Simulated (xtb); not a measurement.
**CH3Se: energy and gradient calculation**

The run: energy and gradient calculation of CH3Se, multiplicity 2, SMILES C[Se]. Method and program: GFN1-xTB (xtb 6.7.1).

The geometry comes from this level: GFN2-xTB.

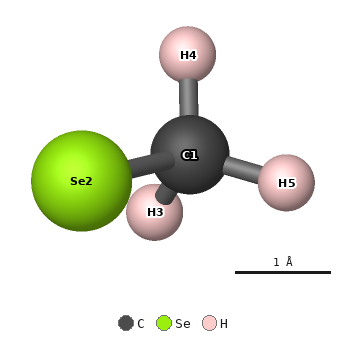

*The input geometry (ball-and-stick view, seen at a tilt; atoms are numbered from 1 in the order of the input).*

Bond lengths as drawn: C–H 1.09 Å and C–Se 1.95 Å.

### Input (coord)
```
$coord
     -0.226521470559     -0.203466811838      0.146510466442  c
      2.246525314216      2.010252856854     -1.447454622418  se
      0.351186703000     -2.154231090290     -0.128161225772  h
     -0.312504009229      0.231056813258      2.151396501103  h
     -2.058667640167      0.116388232016     -0.722310016616  h
$end
```

Run on 1 thread of Intel Xeon (Granite Rapids), 64 GiB of memory available, shared host.

Launched with:
```bash
xtb coord --grad --gfn 1 -u 1 --json > coord.out 2> xtb.err
```

### The program's output
```
* xtb version 6.7.1
   ID    Z sym.   atoms
    1    6 c      1
    2   34 se     2
    3    1 h      3-5

           -------------------------------------------------
          |                Calculation Setup                |
           -------------------------------------------------

          program call               : xtb coord --grad --gfn 1 -u 1 --json
          coordinate file            : coord
          omp threads                :                     1

           -------------------------------------------------
          |                 G F N 1 - x T B                 |
           -------------------------------------------------

      * Hamiltonian:
        H0-scaling (s, p, d)           1.850000    2.250000    2.000000
        zeta-weighting                 0.000000
      * Dispersion:
        s8                             2.400000
        a1                             0.630000
        a2                             5.000000
        s9                             0.000000
      * Repulsion:
        kExp                           1.500000
        rExp                           1.000000
      * Coulomb:
        alpha                          2.000000
        third order                    atomic
        anisotropic                    false
      * Halogen bond correction:
        rad-scale                      1.300000
        damping                        0.440000

          ...................................................
          :                      SETUP                      :
          :.................................................:
          :  # basis functions                  20          :
          :  # atomic orbitals                  19          :
          :  # shells                           11          :
          :  # electrons                        13          :
          :  # halogen bonds                     0          :
          :  max. iterations                   250          :
          :  Hamiltonian                  GFN1-xTB          :
          :  restarted?                      false          :
          :  GBSA solvation                  false          :
          :  PC potential                    false          :
          :  electronic temp.          300.0000000     K    :
          :  accuracy                    1.0000000          :
          :  -> integral cutoff          0.2500000E+02      :
          :  -> integral neglect         0.1000000E-07      :
          :  -> SCF convergence          0.1000000E-05 Eh   :
          :  -> wf. convergence          0.2000000E-04 e    :
          :  Broyden damping             0.4000000          :
          :  net charge                          0          :
          :  unpaired electrons                  1          :
          ...................................................

 iter      E             dE          RMSdq      gap      omega  full diag
   1     -7.0581718 -0.705817E+01  0.664E+00    4.47       0.0  T
   2     -7.0676905 -0.951874E-02  0.378E+00    4.99       1.0  T
   3     -7.0681200 -0.429526E-03  0.770E-01    4.96       1.0  T
   4     -7.0683236 -0.203585E-03  0.194E-01    5.00       1.0  T
   5     -7.0683635 -0.398718E-04  0.895E-03    4.99       5.0  T
   6     -7.0683639 -0.402737E-06  0.190E-04    4.99     235.5  T
   7     -7.0683639 -0.146891E-09  0.181E-04    4.99     247.2  T

   *** convergence criteria satisfied after 7 iterations ***

         #    Occupation            Energy/Eh            Energy/eV
      -------------------------------------------------------------
         1        2.0000           -0.8568334             -23.3156
         2        2.0000           -0.6215229             -16.9125
         3        2.0000           -0.5207486             -14.1703
         4        2.0000           -0.5207078             -14.1692
         5        2.0000           -0.4649223             -12.6512
         6        1.5021           -0.3737432             -10.1701
         7        1.4979           -0.3737269             -10.1696 (HOMO)
         8                         -0.1902218              -5.1762 (LUMO)
         9                         -0.1057961              -2.8789
        10                         -0.0648517              -1.7647
        11                         -0.0648345              -1.7642
        12                         -0.0331444              -0.9019
       ...                                ...                  ...
        19                          0.4493476              12.2274
      -------------------------------------------------------------
                  HL-Gap            0.1835051 Eh            4.9934 eV
             Fermi-level           -0.3278547 Eh           -8.9214 eV

 SCC (total)                   0 d,  0 h,  0 min,  0.002 sec
 SCC setup                      ...        0 min,  0.000 sec (  2.157%)
 Dispersion                     ...        0 min,  0.000 sec (  0.859%)
 classical contributions        ...        0 min,  0.000 sec (  0.392%)
 integral evaluation            ...        0 min,  0.000 sec ( 25.822%)
 iterations                     ...        0 min,  0.001 sec ( 30.118%)
 molecular gradient             ...        0 min,  0.001 sec ( 37.198%)
 printout                       ...        0 min,  0.000 sec (  3.174%)

         :::::::::::::::::::::::::::::::::::::::::::::::::::::
         ::                     SUMMARY                     ::
         :::::::::::::::::::::::::::::::::::::::::::::::::::::
         :: total energy              -7.013472703094 Eh    ::
         :: gradient norm              0.008934152639 Eh/a0 ::
         :: HOMO-LUMO gap              4.993426646303 eV    ::
         ::.................................................::
         :: SCC energy                -7.068363888148 Eh    ::
         :: -> electrostatic           0.000080789369 Eh    ::
         :: repulsion energy           0.055825446915 Eh    ::
         :: dispersion energy         -0.000934261862 Eh    ::
         :: halogen bond corr.         0.000000000000 Eh    ::
         :: add. restraining           0.000000000000 Eh    ::
         :: total charge              -0.000000000000 e     ::
         :::::::::::::::::::::::::::::::::::::::::::::::::::::

           -------------------------------------------------
          |                Property Printout                |
           -------------------------------------------------

    * Orbital Energies and Occupations

         #    Occupation            Energy/Eh            Energy/eV
      -------------------------------------------------------------
         1        2.0000           -0.8568334             -23.3156
         2        2.0000           -0.6215229             -16.9125
         3        2.0000           -0.5207486             -14.1703
         4        2.0000           -0.5207078             -14.1692
         5        2.0000           -0.4649223             -12.6512
         6        1.5021           -0.3737432             -10.1701
         7        1.4979           -0.3737269             -10.1696 (HOMO)
         8                         -0.1902218              -5.1762 (LUMO)
         9                         -0.1057961              -2.8789
        10                         -0.0648517              -1.7647
        11                         -0.0648345              -1.7642
        12                         -0.0331444              -0.9019
        13                         -0.0331378              -0.9017
        14                         -0.0110450              -0.3005
        15                         -0.0109806              -0.2988
        16                          0.2179979               5.9320
        17                          0.2986523               8.1267
        18                          0.2988944               8.1333
        19                          0.4493476              12.2274
      -------------------------------------------------------------
                  HL-Gap            0.1835051 Eh            4.9934 eV
             Fermi-level           -0.3278547 Eh           -8.9214 eV

  Mulliken/CM5 charges         n(s)   n(p)   n(d)
     1c    -0.08789 -0.23699   1.029  3.059  0.000
     2se    0.00266 -0.00382   1.975  4.055 -0.032
     3h     0.02839  0.08025   0.972  0.000  0.000
     4h     0.02840  0.08024   0.972  0.000  0.000
     5h     0.02844  0.08032   0.972  0.000  0.000

Wiberg/Mayer (AO) data.
largest (>0.10) Wiberg bond orders for each atom

 ---------------------------------------------------------------------------
     #   Z sym  total        # sym  WBO       # sym  WBO       # sym  WBO
 ---------------------------------------------------------------------------
     1   6 c    3.981 --     2 se   1.010     3 h    0.990     4 h    0.990
                             5 h    0.990
     2  34 se   1.025 --     1 c    1.010
     3   1 h    1.000 --     1 c    0.990
     4   1 h    1.000 --     1 c    0.990
     5   1 h    1.000 --     1 c    0.990
 ---------------------------------------------------------------------------

Topologies differ in total number of bonds
Writing topology from bond orders to xtbtopo.mol

 dipole moment from electron density (au)
     X       Y       Z
  -0.1719  -0.1532   0.1103  total (Debye):    0.649

           -------------------------------------------------
          | TOTAL ENERGY               -7.013472703094 Eh   |
          | GRADIENT NORM               0.008934152639 Eh/α |
          | HOMO-LUMO GAP               4.993426646303 eV   |
           -------------------------------------------------

------------------------------------------------------------------------
------------------------------------------------------------------------
 total:
 *  cpu-time:     0 d,  0 h,  0 min,  0.005 sec
 * ratio c/w:     1.000 speedup
 SCF:
 *  cpu-time:     0 d,  0 h,  0 min,  0.002 sec
 * ratio c/w:     1.000 speedup
```

### Standard error
```
normal termination of xtb
```

### Summary

| quantity | value |
| --- | --- |
| outcome | converged |
| electrons treated | 13 |
| total energy | −7.013473 hartree |
| dispersion energy | −0.000934 hartree |
| basis functions | 20 |
| largest force | 0.399 eV/Å |
| dipole moment | 0.65 D |
| peak memory | 0.068 GiB |
